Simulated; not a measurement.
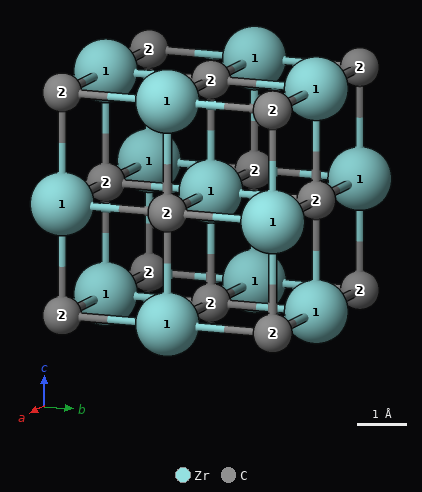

Figure 1. The structure (ball-and-stick view of the cell 4 times as large as that of the calculation, set on its symmetry axes, seen slightly off an axis; atoms are numbered from 1 in the order of the input). Near neighbours in the crystal (not all of them lie inside the picture): Zr has 6 C at 2.36 Å; C has 6 Zr at 2.36 Å.

Single-point calculation of ZrC

- system: ZrC (Fm-3m, 2 atoms in the cell)
- method: DFT r2SCAN, scalar-relativistic, plane waves, PAW, no spin polarisation

It belongs to a series of runs on one base structure; here: volume 13.102 Å³/atom. Figures and captions count atoms from 1; the log counts them from 0 in places.

### Input
```yaml
crystal:
  lattice:
    - [0.0, 2.3574395629, 2.3574395629]
    - [2.3574395629, 0.0, 2.3574395629]
    - [2.3574395629, 2.3574395629, 0.0]
  atoms:
    - { symbol: Zr, position: [0.5, 0.5, 0.5] }
    - { symbol: C, position: [0.0, 0.0, 0.0] }
basis:
  ecutwfc: 500
  ecutrho_ratio: 4
kpoints:
  mp_grid: { grid: [12, 12, 12] }
hamiltonian:
  xc: r2scan
scf:
  occupations: { method: gaussian, width: 0.05 }
output:
  forces: true
  stress: true
  eigenvalues: true
```

Run as:
```bash
dft run input.yaml --threads 4 --pin off --max-ram 7168MiB --backend cpu --events-out ev --progress --plain --runs-dir out
```

### Output
```
Engine: dft, x86_64-unknown-linux-gnu
Pseudopotentials: kind: paw
Pseudopotential: Zr, paw, valence charge 12, recommended cutoff 500 eV (meta_gga), Zr.paw
Pseudopotential: C, paw, valence charge 4, recommended cutoff 500 eV (meta_gga), C.paw
Functional definition: r2SCAN
  parameter k0 = 0.174
  parameter k1 = 0.065
  parameter a1 = 4.9479
  exchange = r2scan_x(k0 = k0, k1 = k1, a1 = a1)
  correlation = r2scan_c
Crystal: 2 atoms, lattice volume = 26.203 Å³
Basis set: ecut = 500 eV, 645 PW (Γ), exchange–correlation on 100×100×100 points (64 copies of the dense FFT grid, shifted against one another)
Bands: 12, of which v1, the nominal top of the filled ones, is band 8 counted from 1 (7 counted from 0)
Symmetry: 48 space group operations
Space group: Fm-3m (ITA 225), of the structure as read, at distance tolerance 3.0e-5 Å
k-points: 72 of 1728
Non-local potential: Zr, projectors of the file, l = 0: 3, l = 1: 2, l = 2: 2, l = 3: 2
Non-local potential: C, projectors of the file, l = 0: 2, l = 1: 2, l = 2: 1
PAW form: soft (Blöchl's): semilocal exchange-correlation on the pseudo side does not see the compensation charge
PAW frozen core: Zr, regenerated for the run's functional (the file was generated under x = pbe(κ = 0.804, μ = 0.2195149727645171), c = pbe(β = 0.06672455060314922))
PAW frozen core: C, regenerated for the run's functional (the file was generated under x = pbe(κ = 0.804, μ = 0.2195149727645171), c = pbe(β = 0.06672455060314922))
PAW one-centre angular grid: Zr, 590 points (default); XC on 160 Gauss nodes
PAW one-centre angular grid: C, 302 points (default); XC on 239 of its mesh's 2573 points in the sphere
Initial density: superposition of atomic densities (neutral atoms: chi_scale 0, normalization atom), corrected by the library's trained network
Initial wavefunctions: pseudopotential atomic-orbital guess
Functional: x = r2scan, c = r2scan; τ floored in thin density (d = 2e-4 eV/Å³)
SCF iter   1: F=—  HF=-4448.665518 eV  |F-HF|=—  |Δ(HF+E_count)|=         —  Δρ=1.15e-2  dr2=4.69e-2  dr2_τ=1.18e-1  ethr=1.77e-3  ⟨swp⟩=5.4  Hψ=4420  notcnv=0
preconditioner: auto → none  [insulator: Δε(μ)=0.156 eV  Ē_g=9.219 eV  σ=0.050 eV  W_gap=0.73  n_scr=8 (ndim 8)  ℏωp=20.5 eV  f_vac=0.000  D(μ)=0.44/eV (n_scr^D=0)  ε∞_Penn≈6.0]
SCF iter   2: F=—  HF=-4448.709946 eV  |F-HF|=—  |Δ(HF+E_count)|=   4.44e-2  Δρ=7.44e-3  dr2=1.14e-2  dr2_τ=3.59e-3  ethr=2.93e-4  ⟨swp⟩=2.0  Hψ=2018  notcnv=0  defer=1
SCF iter   3: F=—  HF=-4448.708145 eV  |F-HF|=—  |Δ(HF+E_count)|=   1.80e-3  Δρ=3.25e-3  dr2=1.58e-3  dr2_τ=1.18e-4  ethr=7.14e-5  ⟨swp⟩=2.0  Hψ=1420  notcnv=0  defer=1
SCF iter   4: F=—  HF=-4448.708611 eV  |F-HF|=—  |Δ(HF+E_count)|=   4.66e-4  Δρ=8.91e-4  dr2=2.06e-4  dr2_τ=3.29e-5  ethr=9.85e-6  ⟨swp⟩=2.0  Hψ=1150  notcnv=0  defer=1
SCF iter   5: F=—  HF=-4448.708572 eV  |F-HF|=—  |Δ(HF+E_count)|=   3.94e-5  Δρ=3.62e-4  dr2=4.51e-5  dr2_τ=1.24e-6  ethr=1.29e-6  ⟨swp⟩=2.0  Hψ=1117  notcnv=0  defer=1
SCF iter   6: F=—  HF=-4448.708563 eV  |F-HF|=—  |Δ(HF+E_count)|=   8.66e-6  Δρ=3.05e-5  dr2=3.13e-7  dr2_τ=2.96e-9  ethr=2.82e-7  ⟨swp⟩=2.0  Hψ=1120  notcnv=0  defer=1
SCF iter   7: F=-4448.708563 eV  HF=-4448.708563 eV  |F-HF|=1.12e-9  |Δ(HF+E_count)|=   1.99e-8  Δρ=4.96e-6  dr2=4.15e-9  dr2_τ=1.67e-9  ethr=6.25e-10  ⟨swp⟩=5.9  Hψ=4141  notcnv=0
SCF 1 converged in 7 iterations: F = -4448.708563 eV  dr2 = 4.15e-9
  greatest PAW one-centre occupation: 0.990 electrons in one spin orbital (limit 2), on the Zr atom at site 0 (counted from 0), in its partial waves of l = 1
SCF converged after 7 iterations
Free energy (F): -4448.708563 eV
Harris-Foulkes:  -4448.708563 eV  (|F-HF|=1.12e-9)
Internal energy: -4448.708027 eV  (E = F + TS)
E sigma→0 (E₀):  -4448.708295 eV
Entropy (-TS):   -0.000537 eV (-0.268 meV/atom)
Fermi energy:    14.850891 eV
--- Per-component energies (eV) ---
  E_band       = -62.508536
  E_kinetic    = 421.639478
  E_local      = -597.682055  (includes V_loc(G=0)·N_el)
  E_nonlocal   = 103.409216
  E_hartree    = 179.161247
  E_xc         = -204.623830
  E_vxc        = -278.102114  (∫ρ·V_xc dr)
  E_paw        = -3070.466992  (= ΣΔE_a)
  E_vpaw       = -85.734690  (= ΣTr[D̂ρ^β])
  E_aug_tail   = 0.000016  (compensation charges beyond the density's cutoff)
  E_vtau       = 15.640434  (kinetic-family band-sum trace: ∫τ·v_τ [+ j·A + Jᵃ·Aᵃ] dr)
  E_ewald      = -1279.955592
  E_core_change = -0.189515  (= ΣΔE_core)
  E_smearing   = -0.000537  (= −TS)
  E_closure    = 0.000000  (closes the sum)
  Σ components = -4448.708563   (vs F -4448.708563, Δ=0.00e0)
--- Forces (eV/Å), atoms counted from 1 ---
  atom   1  Zr     0.00000000    -0.00000000     0.00000000
  atom   2  C     -0.00000000    -0.00000000     0.00000000
  max |Σ_I F_I| component: 4.31e-29 eV/Å
--- Stress (GPa, compression-positive) ---
       -0.456094      -0.000000      -0.000000
       -0.000000      -0.456094       0.000000
        0.000000       0.000000      -0.456094
  P = ⅓ Tr σ = -0.4561 GPa (-4.561 kbar)
--- Band table (eV; the first three rows and the last of 72) ---
  k-point 0: bands = ["-35.1171", "-12.1226", "-12.1226", "-12.1226", "2.7440", "15.6682", "15.6682", "15.6682", "16.0555", "16.0555", "16.0555", "17.6771"]
  k-point 1: bands = ["-35.1103", "-12.1845", "-12.1277", "-12.1277", "2.9034", "14.6592", "14.8698", "14.8698", "16.3361", "16.3361", "16.7034", "18.5321"]
  k-point 2: bands = ["-35.0917", "-12.3499", "-12.1415", "-12.1415", "3.3534", "13.2915", "13.7986", "13.7986", "16.8216", "16.8216", "17.2370", "20.0967"]
  k-point 71: bands = ["-34.9807", "-12.6278", "-12.6278", "-12.4289", "4.5760", "11.9718", "12.3186", "12.3186", "18.2639", "18.2639", "20.6676", "21.9961"]
```

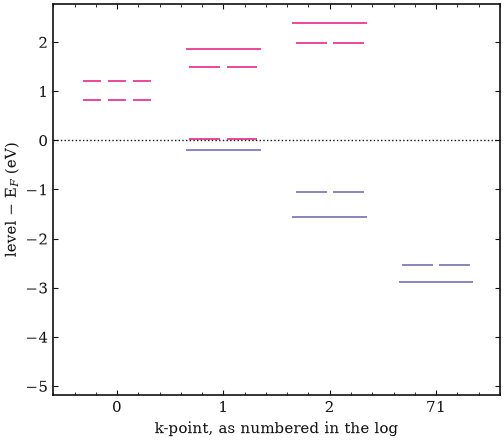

Figure 2. Kohn–Sham levels near the Fermi level (dotted) at the few k-points that the log prints; levels within 0.02 eV of each other stand side by side. The system is metallic on the full mesh.

### Results in brief

```json
{"quantity": "outcome", "value": "converged"}
{"quantity": "space group (tolerance 0.01 Å)", "value": "Fm-3m (225)"}
{"quantity": "electrons treated", "value": "16"}
{"quantity": "free energy", "value": "−4448.7086 eV"}
{"quantity": "Fermi energy", "value": "14.851 eV"}
{"quantity": "gap on the k-point mesh", "value": "none (metallic)"}
{"quantity": "pressure", "value": "−0.46 GPa"}
{"quantity": "largest force (length of the vector)", "value": "under 0.001 eV/Å"}
{"quantity": "hardware", "value": "4 threads of Intel Xeon @ 2.50GHz (Skylake/Cascade Lake), 189 GiB of memory available, shared host"}
{"quantity": "wall time", "value": "2.8 s (CPU time 7.5 s)"}
{"quantity": "peak memory", "value": "0.42 GiB"}
```
